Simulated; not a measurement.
# ReS: magnetic states

This session on ReS sets out to relax the cell, then find which magnetic order is lowest.

Computed with an electronic-structure code (DFT PBE, scalar-relativistic, plane waves, PAW for the base; runs at other levels say so in their headings and inputs, unless a step's input says otherwise).

1 further run of the same task is left out (for a known fault of the program).

## Step 1: The starting structure

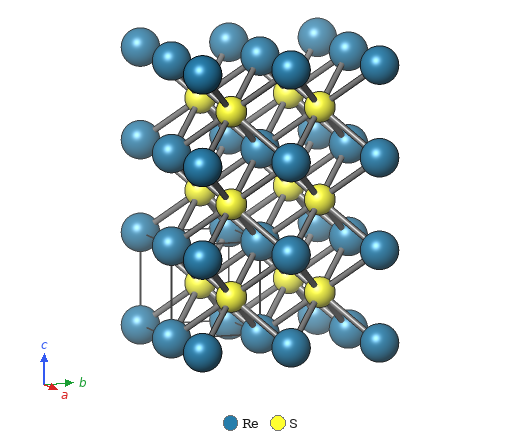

The starting structure, seen slightly off an axis (rhenium blue, sulfur yellow). 2×2×3 cells are drawn. Atoms on the faces are drawn again on the opposite ones.

As a file:

```xyz
2
Lattice="2.9109 0.0000 0.0000 0.0000 2.9109 0.0000 0.0000 0.0000 2.9109" Properties=species:S:1:pos:R:3 pbc="T T T"
Re    0.0000    0.0000    0.0000
S     1.4555    1.4555    1.4555
```

The structure is invented: a known structure type filled with these elements, not a reported compound.

## Step 2: A first look at the start

Input file input.yaml:

```yaml
crystal:
  lattice:
    - [2.9109103172, 0.0, 0.0]
    - [0.0, 2.9109103172, 0.0]
    - [0.0, 0.0, 2.9109103172]
  atoms:
    - { symbol: Re, position: [0.0, 0.0, 0.0], spin: 2.0 }
    - { symbol: S, position: [0.5, 0.5, 0.5] }
basis:
  ecutwfc: 420
kpoints:
  mp_grid: { grid: [6, 6, 6] }
hamiltonian:
  xc: pbe
scf:
  occupations: { method: gaussian, width: 0.1 }
  lower_state_search: "off"
output:
  forces: true
  stress: true
  eigenvalues: true
  populations: true
magnetization:
  spin_polarized: true
```

The run is started by

```
$ dft run input.yaml --threads 1 --pin off --max-ram 2560MiB --backend cpu --events-out ev --progress --plain --runs-dir out
```

Output, shortened:

```text
[...]
SCF converged after 15 iterations
Magnetization: -0.0000 μB (10.5000 up, 10.5000 down)
Absolute magnetization: 0.0000 μB (∫|ρ↑−ρ↓|, with the PAW one-centre terms)
Spin contamination: 0.0000 ħ² per cell (⟨S²⟩ above its minimum at these occupations)
Per-site moments (μB) at R_I (Å): [(-2.7697921970351685e-6, 1.0398804416687852), (-4.729029062322915e-7, 1.0398804416687852)]
Free energy (F): -11769.143362 eV
[...]
E sigma→0 (E₀):  -11769.138840 eV
Entropy (-TS):   -0.009043 eV (-4.522 meV/atom)
Fermi energy:    22.655682 eV
[...]
--- Forces (eV/Å), atoms counted from 1 ---
  atom   1  Re    -0.00000000     0.00000000    -0.00000000
  atom   2  S      0.00000000    -0.00000000     0.00000000
[...]
--- Stress (GPa, compression-positive) ---
       19.335575      -0.000000       0.000000
        0.000000      19.335575       0.000000
        0.000000      -0.000000      19.335575
  P = ⅓ Tr σ = 19.3356 GPa (193.356 kbar)
--- Band table (eV; the first three rows and the last of 40) ---
  k-point 0 ↑: bands = ["-57.9486", "-19.7695", "-19.7695", "-19.7695", "3.8764", "16.7460", "16.7460", "19.4689", "19.4689", "19.4689", "22.5818", "22.5818", "22.5818", "25.4755", "31.7110", "31.7110"]
[...]
--- Löwdin populations: 2 sites ---
  site symbol       q [e]    m [muB]
     0     Re     14.8411    -0.0000
     1      S      5.8314    -0.0000
  spilling = 0.015595 (of n_electrons = 21.000000)
```

Run time: 1.2 s. Hardware: 1 thread of Intel Xeon 6975P-C (Granite Rapids), shared host; peak memory 0.33 GiB.

Site by site:

```csv
atom,Löwdin electrons
Re1,14.84
S2,5.83
```

The Löwdin counts miss 0.33 of the 21 electrons, which the atomic orbitals do not span, so they are no charges.

The probe gives pressure 19.3 GPa, largest force 0.00 eV/Å, gap on this mesh none (metal). With stress or forces this large, a rough relaxation on a coarse mesh goes ahead of the careful one.

## Step 3: A loose first relaxation

Input file input.yaml:

```yaml
crystal:
  lattice:
    - [2.9109103172, 0.0, 0.0]
    - [0.0, 2.9109103172, 0.0]
    - [0.0, 0.0, 2.9109103172]
  atoms:
    - { symbol: Re, position: [0.0, 0.0, 0.0] }
    - { symbol: S, position: [0.5, 0.5, 0.5] }
basis:
  ecutwfc: 420
kpoints:
  mp_grid: { grid: [6, 6, 6] }
hamiltonian:
  xc: pbe
scf:
  occupations: { method: gaussian, width: 0.1 }
output:
  forces: true
  stress: true
  eigenvalues: true
relax:
  adjacent_minimum: "off"
  f_tol: 0.05
  max_steps: 80
  cell: { stress_tol: 0.5 }
```

The run is started by

```
$ dft run input.yaml --threads 1 --pin off --max-ram 2560MiB --backend cpu --events-out ev --progress --plain --runs-dir out
```

Output:

```text
Warning: RAYON_NUM_THREADS=1 ignored (pool sized by the plan → 1); use --threads N
Engine: dft, x86_64-unknown-linux-gnu
Pseudopotentials: kind: paw
Pseudopotential: Re, paw, valence charge 15, recommended cutoff 420 eV (normal), Re.paw
Pseudopotential: S, paw, valence charge 6, recommended cutoff 420 eV (normal), S.paw
Functional definition: PBE
  parameter kappa = 0.804
  parameter beta = 0.06672455060314922
  exchange = pbe_x(kappa = kappa, mu = beta*pi^2/3)
  correlation = pbe_c(beta = beta)
Crystal: 2 atoms, lattice volume = 24.665 Å³
Basis set: ecut = 420 eV, 461 PW (Γ), exchange–correlation on 40×40×40 points (8 copies of the dense FFT grid, shifted against one another)
Bands: 15, of which v1, the nominal top of the filled ones, is band 11 counted from 1 (10 counted from 0)
Symmetry: 48 space group operations
Space group: Pm-3m (ITA 221), of the structure as read, at distance tolerance 2.9e-5 Å
k-points: 20 of 216
Non-local potential: Re, projectors of the file, l = 0: 3, l = 1: 2, l = 2: 2, l = 3: 1
Non-local potential: S, projectors of the file, l = 0: 2, l = 1: 2, l = 2: 2
PAW form: soft (Blöchl's): semilocal exchange-correlation on the pseudo side does not see the compensation charge
PAW one-centre angular grid: Re, 590 points (default); XC on 64 Gauss nodes
PAW one-centre angular grid: S, 110 points (default); XC on 64 Gauss nodes
Initial density: superposition of atomic densities (neutral atoms: chi_scale 0, normalization atom), corrected by the library's trained network
Initial wavefunctions: pseudopotential atomic-orbital guess
Functional: x = pbe(κ = 0.804, μ = 0.2195149727645171), c = pbe(β = 0.06672455060314922)
SCF iter   1: F=—  HF=-11769.146221 eV  |F-HF|=—  |Δ(HF+E_count)|=         —  Δρ=8.76e-3  dr2=1.87e-2  ethr=1.77e-3  ⟨swp⟩=5.2  Hψ=1668  notcnv=0
preconditioner: auto → none  [metal: Δε(μ)=0.052 eV  Ē_g=10.717 eV  σ=0.100 eV  W_gap=0.28  n_scr=6 (ndim 8)  ℏωp=27.0 eV  f_vac=0.000  D(μ)=1.80/eV (n_scr^D=18)  sad-step TF]
SCF iter   2: F=—  HF=-11769.144467 eV  |F-HF|=—  |Δ(HF+E_count)|=   1.75e-3  Δρ=5.63e-3  dr2=9.52e-3  ethr=8.90e-5  ⟨swp⟩=1.0  Hψ=460  notcnv=0
SCF iter   3: F=—  HF=-11769.143168 eV  |F-HF|=—  |Δ(HF+E_count)|=   1.30e-3  Δρ=3.92e-4  dr2=1.23e-5  ethr=4.53e-5  ⟨swp⟩=2.2  Hψ=368  notcnv=0
SCF iter   4: F=—  HF=-11769.143361 eV  |F-HF|=—  |Δ(HF+E_count)|=   1.93e-4  Δρ=8.36e-5  dr2=1.43e-6  ethr=5.86e-8  ⟨swp⟩=2.1  Hψ=457  notcnv=0
iter 5 did not close the SCF: its close was put off for the readings that it lacked (scf_convergence_deferred on its scf_iter line)
SCF iter   5: F=-11769.143362 eV  HF=-11769.143362 eV  |F-HF|=4.81e-9  |Δ(HF+E_count)|=   5.99e-7  Δρ=1.10e-5  dr2=1.67e-8  ethr=6.79e-9  ⟨swp⟩=2.1  Hψ=390  notcnv=0
SCF iter   6: F=-11769.143362 eV  HF=-11769.143362 eV  |F-HF|=3.40e-10  |Δ(HF+E_count)|=   4.56e-9  Δρ=1.79e-6  dr2=5.37e-10  ethr=7.97e-11  ⟨swp⟩=2.2  Hψ=987  notcnv=0
SCF 1 converged in 6 iterations: F = -11769.143362 eV  dr2 = 5.37e-10
relax step   1: F+E_penalty+E_count = -11769.14336179 eV  Δ(F+E_penalty+E_count) = +0.000e0 eV  max|allowed force component| = 2.005e-30 eV/Å  Δτ_max = 0.0000 Å  P = +19.336 GPa  Ω = 24.665 Å³  (6 SCF iters, dr2 threshold 1.00e-7 eV, accepted)
Crystal: 2 atoms, lattice volume = 26.712 Å³
Basis set: ecut = 420 eV, 485 PW (Γ), exchange–correlation on 40×40×40 points (8 copies of the dense FFT grid, shifted against one another)
Initial density: handed on by an earlier stage of this run
Initial wavefunctions: those handed on with the density
iter 1 solved again at ethr=1.72e-5 eV; its pass at ethr=3.10e-3 eV (dr2=3.62e-3 eV) is discarded
SCF iter   1: F=—  HF=-11769.231363 eV  |F-HF|=—  |Δ(HF+E_count)|=         —  Δρ=3.59e-3  dr2=3.61e-3  ethr=1.72e-5  ⟨swp⟩=1.1  Hψ=1868  notcnv=0
preconditioner: auto → none  [metal: Δε(μ)=0.048 eV  Ē_g=9.991 eV  σ=0.100 eV  W_gap=0.26  n_scr=6 (ndim 8)  ℏωp=25.9 eV  f_vac=0.000  D(μ)=1.80/eV (n_scr^D=18)]
SCF iter   2: F=—  HF=-11769.231208 eV  |F-HF|=—  |Δ(HF+E_count)|=   1.55e-4  Δρ=1.73e-3  dr2=7.35e-4  ethr=1.72e-5  ⟨swp⟩=1.0  Hψ=300  notcnv=0
SCF iter   3: F=—  HF=-11769.231218 eV  |F-HF|=—  |Δ(HF+E_count)|=   9.70e-6  Δρ=1.03e-4  dr2=1.11e-6  ethr=3.50e-6  ⟨swp⟩=1.9  Hψ=330  notcnv=0
SCF iter   4: F=—  HF=-11769.231309 eV  |F-HF|=—  |Δ(HF+E_count)|=   9.10e-5  Δρ=1.29e-5  dr2=1.71e-8  ethr=5.26e-9  ⟨swp⟩=1.9  Hψ=396  notcnv=0
iter 5 did not close the SCF: its close was put off for the readings that it lacked (scf_convergence_deferred on its scf_iter line)
SCF iter   5: F=-11769.231309 eV  HF=-11769.231309 eV  |F-HF|=6.37e-11  |Δ(HF+E_count)|=  7.60e-10  Δρ=8.59e-7  dr2=1.49e-10  ethr=8.16e-11  ⟨swp⟩=2.2  Hψ=406  notcnv=0
SCF iter   6: F=-11769.231309 eV  HF=-11769.231309 eV  |F-HF|=1.09e-11  |Δ(HF+E_count)|=  3.09e-11  Δρ=2.54e-7  dr2=1.26e-11  ethr=1.00e-12  ⟨swp⟩=1.0  Hψ=877  notcnv=0
SCF 2 converged in 6 iterations: F = -11769.231309 eV  dr2 = 1.26e-11
relax step   2: F+E_penalty+E_count = -11769.23130882 eV  Δ(F+E_penalty+E_count) = -8.795e-2 eV  max|allowed force component| = 1.578e-30 eV/Å  Δτ_max = 0.0000 Å  P = -3.720 GPa  Ω = 26.712 Å³  energy of the carried Pulay correction = -1.234e-3 eV  (6 SCF iters, dr2 threshold 2.00e-7 eV, accepted)
Crystal: 2 atoms, lattice volume = 26.359 Å³
iter 1 solved again at ethr=4.11e-7 eV; its pass at ethr=3.10e-3 eV (dr2=8.62e-5 eV) is discarded
SCF iter   1: F=—  HF=-11769.236022 eV  |F-HF|=—  |Δ(HF+E_count)|=         —  Δρ=5.66e-4  dr2=8.88e-5  ethr=4.11e-7  ⟨swp⟩=2.0  Hψ=1845  notcnv=0
preconditioner: auto → none  [metal: Δε(μ)=0.133 eV  Ē_g=10.097 eV  σ=0.100 eV  W_gap=0.50  n_scr=6 (ndim 8)  ℏωp=26.1 eV  f_vac=0.000  D(μ)=1.86/eV (n_scr^D=18)]
SCF iter   2: F=—  HF=-11769.236128 eV  |F-HF|=—  |Δ(HF+E_count)|=   1.06e-4  Δρ=2.71e-4  dr2=1.83e-5  ethr=4.11e-7  ⟨swp⟩=1.0  Hψ=300  notcnv=0
iter 3 did not close the SCF: its close was put off for the readings that it lacked (scf_convergence_deferred on its scf_iter line)
SCF iter   3: F=-11769.236128 eV  HF=-11769.236128 eV  |F-HF|=5.33e-10  |Δ(HF+E_count)|=   1.74e-7  Δρ=1.56e-5  dr2=3.55e-8  ethr=8.69e-8  ⟨swp⟩=1.6  Hψ=324  notcnv=0
iter 4 did not close the SCF: its close was put off for the readings that it lacked (scf_convergence_deferred on its scf_iter line)
SCF iter   4: F=-11769.236128 eV  HF=-11769.236128 eV  |F-HF|=4.77e-10  |Δ(HF+E_count)|=   6.83e-9  Δρ=3.00e-6  dr2=1.20e-9  ethr=1.69e-10  ⟨swp⟩=2.5  Hψ=483  notcnv=0
iter 5 did not close the SCF: its close was put off for the readings that it lacked (scf_convergence_deferred on its scf_iter line)
SCF iter   5: F=-11769.236128 eV  HF=-11769.236128 eV  |F-HF|=2.18e-11  |Δ(HF+E_count)|=  2.73e-11  Δρ=6.14e-7  dr2=5.37e-11  ethr=5.71e-12  ⟨swp⟩=2.7  Hψ=478  notcnv=0
SCF iter   6: F=-11769.236128 eV  HF=-11769.236128 eV  |F-HF|=7.28e-12  |Δ(HF+E_count)|=  3.64e-12  Δρ=8.69e-8  dr2=9.92e-13  ethr=1.00e-12  ⟨swp⟩=1.0  Hψ=680  notcnv=0
SCF 3 converged in 6 iterations: F = -11769.236128 eV  dr2 = 9.92e-13
relax step   3: F+E_penalty+E_count = -11769.23612780 eV  Δ(F+E_penalty+E_count) = -4.819e-3 eV  max|allowed force component| = 5.259e-31 eV/Å  Δτ_max = 0.0000 Å  P = -0.426 GPa  Ω = 26.359 Å³  energy of the carried Pulay correction = -1.028e-3 eV  (6 SCF iters, dr2 threshold 2.00e-7 eV, accepted)
Initial wavefunctions: pseudopotential atomic-orbital guess (no wavefunctions were taken with the density)
iter 1 solved again at ethr=4.63e-8 eV; its pass at ethr=3.10e-3 eV (dr2=9.73e-6 eV) is discarded
SCF iter   1: F=—  HF=-11769.237106 eV  |F-HF|=—  |Δ(HF+E_count)|=         —  Δρ=1.80e-4  dr2=1.11e-6  ethr=4.63e-8  ⟨swp⟩=2.9  Hψ=2443  notcnv=0
preconditioner: auto → none  [metal: Δε(μ)=0.133 eV  Ē_g=10.098 eV  σ=0.100 eV  W_gap=0.49  n_scr=6 (ndim 8)  ℏωp=26.1 eV  f_vac=0.000  D(μ)=1.86/eV (n_scr^D=18)]
SCF iter   2: F=—  HF=-11769.237217 eV  |F-HF|=—  |Δ(HF+E_count)|=   1.11e-4  Δρ=8.53e-5  dr2=2.15e-7  ethr=5.30e-9  ⟨swp⟩=3.0  Hψ=505  notcnv=0
SCF iter   3: F=—  HF=-11769.237217 eV  |F-HF|=—  |Δ(HF+E_count)|=   3.92e-7  Δρ=7.85e-6  dr2=2.76e-9  ethr=1.02e-9  ⟨swp⟩=2.5  Hψ=504  notcnv=0
iter 4 did not close the SCF: its close was put off for the readings that it lacked (scf_convergence_deferred on its scf_iter line)
SCF iter   4: F=-11769.237217 eV  HF=-11769.237217 eV  |F-HF|=9.46e-11  |Δ(HF+E_count)|=   5.87e-9  Δρ=1.41e-6  dr2=1.33e-10  ethr=1.31e-11  ⟨swp⟩=2.6  Hψ=511  notcnv=0
iter 5 did not close the SCF: its close was put off for the readings that it lacked (scf_convergence_deferred on its scf_iter line)
SCF iter   5: F=-11769.237217 eV  HF=-11769.237217 eV  |F-HF|=1.82e-12  |Δ(HF+E_count)|=  1.16e-10  Δρ=6.58e-8  dr2=5.29e-13  ethr=1.00e-12  ⟨swp⟩=1.9  Hψ=392  notcnv=0
SCF iter   6: F=-11769.237217 eV  HF=-11769.237217 eV  |F-HF|=1.82e-12  |Δ(HF+E_count)|=  5.46e-12  Δρ=1.33e-8  dr2=1.11e-14  ethr=1.00e-12  ⟨swp⟩=1.9  Hψ=700  notcnv=0
SCF 4 converged in 6 iterations: F = -11769.237217 eV  dr2 = 1.11e-14
relax step   4: F+E_penalty+E_count = -11769.23721732 eV  Δ(F+E_penalty+E_count) = -1.090e-3 eV  max|allowed force component| = 1.479e-31 eV/Å  Δτ_max = 0.0000 Å  P = -0.412 GPa  Ω = 26.359 Å³  stress off target by 4.12e-1 GPa  SCF on the basis re-selected at this cell (its energy is not comparable with the rows above)  (6 SCF iters)
basis re-selected at this cell: Δ(F+E_penalty+E_count) = -1.090e-3 eV, ΔP = +0.014 GPa vs the last step (what re-selecting the basis moved, of the pressure what is left beyond the Pulay correction that the steps carried, after the strain that the cell walked since its last selection, with what the two solves' SCF thresholds leave and, on support functions, any second-order correction that the steps lacked; it is no measure of the basis error at this ecutwfc). This SCF's stress stands 4.12e-1 GPa from its target on what of the cell is left free (relax.cell.stress_tol is 5.00e-1 GPa) and its largest allowed force component is 1.48e-31 eV/Å (relax.f_tol is 5.00e-2 eV/Å): within both
SCF converged after 6 iterations
Free energy (F): -11769.237217 eV
Harris-Foulkes:  -11769.237217 eV  (|F-HF|=1.82e-12)
Internal energy: -11769.227927 eV  (E = F + TS)
E sigma→0 (E₀):  -11769.232572 eV
Entropy (-TS):   -0.009290 eV (-4.645 meV/atom)
Fermi energy:    20.888687 eV
--- Per-component energies (eV) ---
  E_band       = -59.398359
  E_kinetic    = 652.485984
  E_local      = -947.079311  (includes V_loc(G=0)·N_el)
  E_nonlocal   = 78.901586
  E_hartree    = 348.986166
  E_xc         = -502.009304
  E_vxc        = -393.234436  (∫ρ·V_xc dr)
  E_paw        = -9259.776917  (= ΣΔE_a)
  E_vpaw       = -148.444438  (= ΣTr[D̂ρ^β])
  E_aug_tail   = -0.000076  (compensation charges beyond the density's cutoff)
  E_ewald      = -2140.736055
  E_smearing   = -0.009290  (= −TS)
  E_closure    = -0.000000  (closes the sum)
  Σ components = -11769.237217   (vs F -11769.237217, Δ=0.00e0)
--- Forces (eV/Å), atoms counted from 1 ---
  atom   1  Re     0.00000000     0.00000000    -0.00000000
  atom   2  S      0.00000000     0.00000000     0.00000000
  max |Σ_I F_I| component: 3.94e-31 eV/Å
--- Stress (GPa, compression-positive) ---
       -0.412114      -0.000000      -0.000000
       -0.000000      -0.412114      -0.000000
       -0.000000      -0.000000      -0.412114
  P = ⅓ Tr σ = -0.4121 GPa (-4.121 kbar)
--- Band table (eV; the first three rows and the last of 20) ---
  k-point 0: bands = ["-59.6401", "-21.4537", "-21.4537", "-21.4537", "2.8574", "15.5859", "15.5859", "17.8594", "17.8594", "17.8594", "20.8839", "20.8839", "20.8839", "23.0017", "29.8895"]
  k-point 1: bands = ["-59.6366", "-21.5384", "-21.4461", "-21.4461", "3.2983", "14.2153", "15.8355", "17.1205", "17.1205", "18.2222", "21.0168", "21.8326", "21.8326", "24.5790", "28.3772"]
  k-point 2: bands = ["-59.6295", "-21.7044", "-21.4309", "-21.4309", "4.4285", "11.4869", "16.1356", "16.1356", "16.4211", "20.4862", "21.3019", "23.5699", "23.5699", "26.0869", "26.1712"]
  k-point 19: bands = ["-59.5983", "-21.6960", "-21.6960", "-21.6960", "7.8019", "11.6025", "11.6025", "11.6025", "22.8847", "22.8847", "22.8847", "23.2574", "23.2574", "25.6085", "25.6085"]
--- Relaxed structure (3 steps of the walk, 3 accepted, 1 SCFs on fresh bases) ---
  F+E_penalty+E_count = -11769.23721732 eV   max|allowed force component| = 1.479e-31 eV/Å   (the final SCF, on the basis selected at the relaxed cell)
  cell:  # Å, volume = 26.3593 Å³
    - [2.9760799196594263, 1.2638915260041235e-34, -1.2839532962581572e-34]
    - [-1.3040150665121904e-34, 2.9760799196594263, 0.0]
    - [1.2839532962581572e-34, 0.0, 2.9760799196594263]
  atoms:
    - { symbol: Re, position: [-1.7229807918818557e-37, -8.614903959547178e-37, -1.5670419014987259e-49] }
    - { symbol: S, position: [0.5, 0.5, 0.5] }
```

Wall time 1.6 s (1 thread of Intel Xeon 6975P-C (Granite Rapids), shared host); peak memory 0.34 GiB.

The steps of the relaxation:

| step | energy from step 1 (eV/cell) | largest force component (eV/Å) | pressure (GPa) | volume (Å³) |
| --- | --- | --- | --- | --- |
| 1 | 0.0000 | 0.0000 | 19.34 | 24.67 |
| 2 | -0.0879 | 0.0000 | -3.72 | 26.71 |
| 3 | -0.0928 | 0.0000 | -0.43 | 26.36 |
| 4 | -0.0939 | 0.0000 | -0.41 | 26.36 |

Step 1 is the start. Step 4 repeats the geometry before it on a plane-wave basis chosen anew for that cell, so its energy need not be comparable with the rows above.

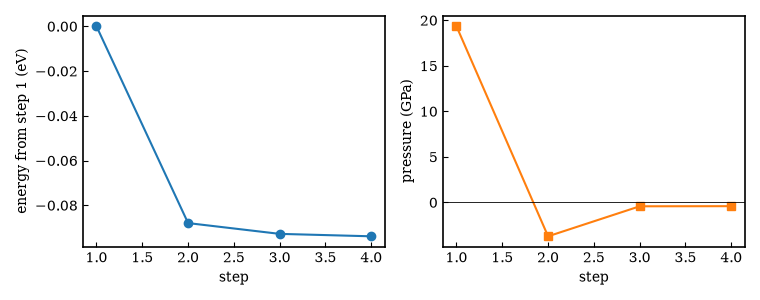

Energy and pressure along the relaxation.

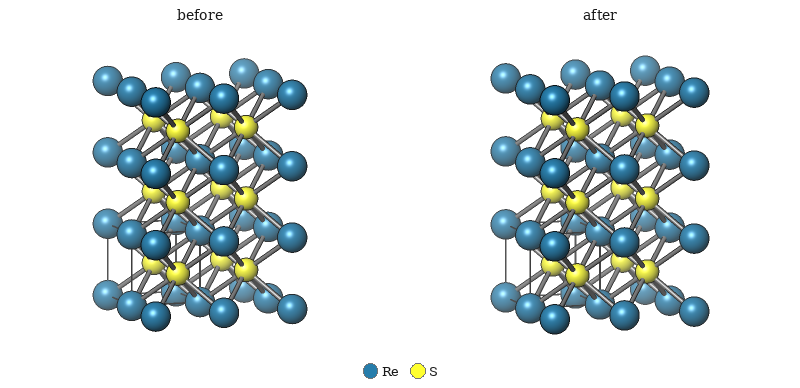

Before and after, at one scale. The change is too small to see at this scale.

|  | before | after | change |
| --- | --- | --- | --- |
| a (Å) | 2.911 | 2.976 | +2.2 % |
| b (Å) | 2.911 | 2.976 | +2.2 % |
| c (Å) | 2.911 | 2.976 | +2.2 % |
| volume (Å³/atom) | 12.33 | 13.18 | +6.9 % |
| shortest distance (Å) | 2.521 | 2.577 | +2.2 % |
| space group (0.01 Å) | Pm-3m | Pm-3m | same |

The run keeps the 48 symmetry operations of the start, so it could not have lowered the symmetry.

## Step 4: The relaxation

Input file input.yaml:

```yaml
crystal:
  lattice:
    - [2.9760799197, 0.0, 0.0]
    - [0.0, 2.9760799197, 0.0]
    - [0.0, 0.0, 2.9760799197]
  atoms:
    - { symbol: Re, position: [0.0, 0.0, 0.0] }
    - { symbol: S, position: [0.5, 0.5, 0.5] }
basis:
  ecutwfc: 420
kpoints:
  mp_grid: { grid: [14, 14, 14] }
hamiltonian:
  xc: pbe
scf:
  occupations: { method: gaussian, width: 0.1 }
output:
  forces: true
  stress: true
  eigenvalues: true
relax:
  adjacent_minimum: "off"
  f_tol: 0.01
  max_steps: 80
  cell: { stress_tol: 0.05 }
```

The run is started by

```
$ dft run input.yaml --threads 1 --pin off --max-ram 2560MiB --backend cpu --events-out ev --progress --plain --runs-dir out
```

Output, shortened:

```text
Warning: RAYON_NUM_THREADS=1 ignored (pool sized by the plan → 1); use --threads N
[...]
[... 4 set-up lines as earlier in the session ...]
[...]
Crystal: 2 atoms, lattice volume = 26.359 Å³
Basis set: ecut = 420 eV, 485 PW (Γ), exchange–correlation on 40×40×40 points (8 copies of the dense FFT grid, shifted against one another)
Bands: 15, of which v1, the nominal top of the filled ones, is band 11 counted from 1 (10 counted from 0)
[... 1 set-up line as earlier in the session ...]
Space group: Pm-3m (ITA 221), of the structure as read, at distance tolerance 3.0e-5 Å
k-points: 120 of 2744
[...]
SCF iter   1: F=—  HF=-11769.244101 eV  |F-HF|=—  |Δ(HF+E_count)|=         —  Δρ=7.39e-3  dr2=2.24e-2  ethr=1.77e-3  ⟨swp⟩=5.1  Hψ=10029  notcnv=0
[...]
  atom   2  S     -0.00000000    -0.00000000    -0.00000000
[...]
--- Stress (GPa, compression-positive) ---
        0.039445      -0.000000       0.000000
       -0.000000       0.039445       0.000000
        0.000000       0.000000       0.039445
  P = ⅓ Tr σ = 0.0394 GPa (0.394 kbar)
--- Band table (eV; the first three rows and the last of 120) ---
  k-point 0: bands = ["-59.6568", "-21.4684", "-21.4684", "-21.4684", "2.8836", "15.5779", "15.5779", "17.8945", "17.8945", "17.8945", "20.8816", "20.8816", "20.8816", "23.0231", "29.9110"]
[...]
--- Relaxed structure (2 steps of the walk, 2 accepted, 1 SCFs on fresh bases) ---
  F+E_penalty+E_count = -11769.24042348 eV   max|allowed force component| = 2.958e-31 eV/Å   (the final SCF, on the basis selected at the relaxed cell)
  cell:  # Å, volume = 26.3445 Å³
    - [2.9755249396522547, -1.9810998125858282e-35, 0.0]
    - [-1.9810998125858282e-35, 2.9755249396522547, 0.0]
    - [0.0, 0.0, 2.9755249396522547]
  atoms:
    - { symbol: Re, position: [-8.952897548975898e-38, 5.793051355219698e-38, 5.2664103229269985e-39] }
    - { symbol: S, position: [0.5, 0.5, 0.5] }
```

Run time: 4.8 s. Hardware: 1 thread of Intel Xeon 6975P-C (Granite Rapids), shared host; peak memory 0.4 GiB.

The steps of the relaxation:

```csv
step,E - E(step 1) (eV/cell),largest force component (eV/Å),pressure (GPa),volume (Å³)
1,0.0000,0.0000,-0.10,26.36
2,0.0000,0.0000,0.04,26.34
3,0.0000,0.0000,0.04,26.34
```

Step 1 is the start. Step 3 repeats the geometry before it on a plane-wave basis chosen anew for that cell, so its energy need not be comparable with the rows above.

|  | before | after | change |
| --- | --- | --- | --- |
| a (Å) | 2.976 | 2.976 | 0.0 % |
| b (Å) | 2.976 | 2.976 | 0.0 % |
| c (Å) | 2.976 | 2.976 | 0.0 % |
| volume (Å³/atom) | 13.18 | 13.17 | -0.1 % |
| shortest distance (Å) | 2.577 | 2.577 | 0.0 % |
| space group (0.01 Å) | Pm-3m | Pm-3m | same |

Forces and stress were held to the start's 48 operations: a distortion of lower symmetry was not tested.

(Continued in part 2 of 2.)
